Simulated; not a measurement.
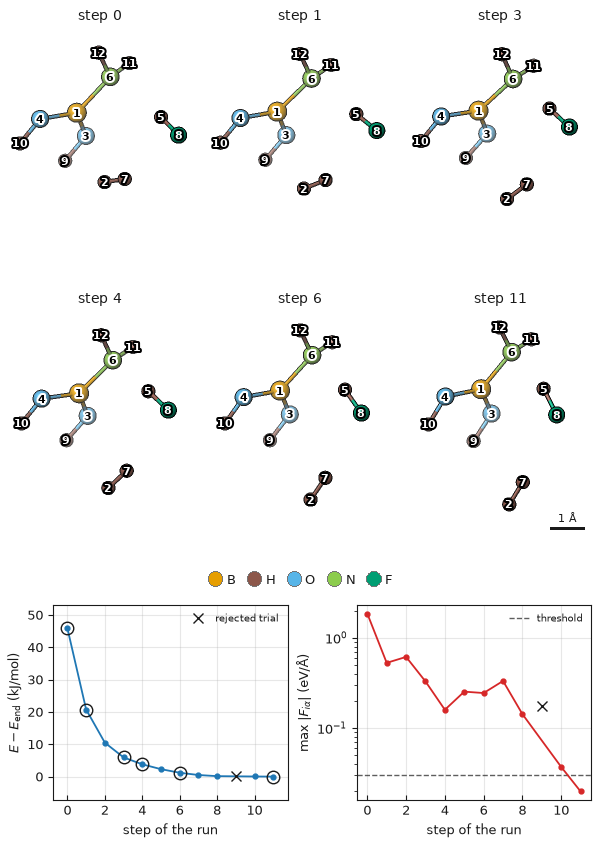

Frames of a relaxation of BNH$_{7}$O$_{2}$F, marked on the history of the run. Style: ball-and-stick. Shown at a tilt.

The run was meant to prepare an end point of a later path (reaction) calculation, from a guessed geometry; whether the relaxed structure still is that end point isn't judged here.

Computed with RKS PBE/def2-SVP. (no spin polarisation; force threshold 0.03 eV/Å; at most 50 steps)

What happens along the run?

Answer. The largest move after the best rigid fit is that of H2, 1.23 Å. By element the largest moves are H 1.23 Å, F 0.82 Å, O 0.24 Å, B 0.23 Å, N 0.23 Å. Among the contacts that change: H2–H7 0.707 → 0.773 Å, H5–F8 0.921 → 0.970 Å, B1–N6 1.497 → 1.452 Å. Over 10 accepted moves (11 points after the start) the energy falls by 45.8 kJ/mol. Largest force component: 1.9 eV/Å at the start, 0.02 eV/Å at the end. The line search rejected the trial step at point 9 of the run, counted from 0. From step 0 to 1: H2 moves most (0.20 Å), energy −25.1 kJ/mol. From step 1 to 3: H2 moves most (0.35 Å), energy −14.8 kJ/mol. From step 3 to 4: H2 moves most (0.19 Å), energy −2.14 kJ/mol. From step 4 to 6: H2 moves most (0.37 Å), energy −2.61 kJ/mol. From step 6 to 11: F8 moves most (0.17 Å), energy −1.20 kJ/mol.

The PBE/def2-SVP relaxation behind this (12 atoms in its input) took 26 s of wall time on 2 threads of Arm Neoverse V1, with a peak memory of 0.15 GiB. Command: `dft run input.yaml --threads 2 --pin off --max-ram 3072MiB --backend cpu --events-out ev --progress --plain --runs-dir out`. The host was shared, so the time is rough. The program was a development build.
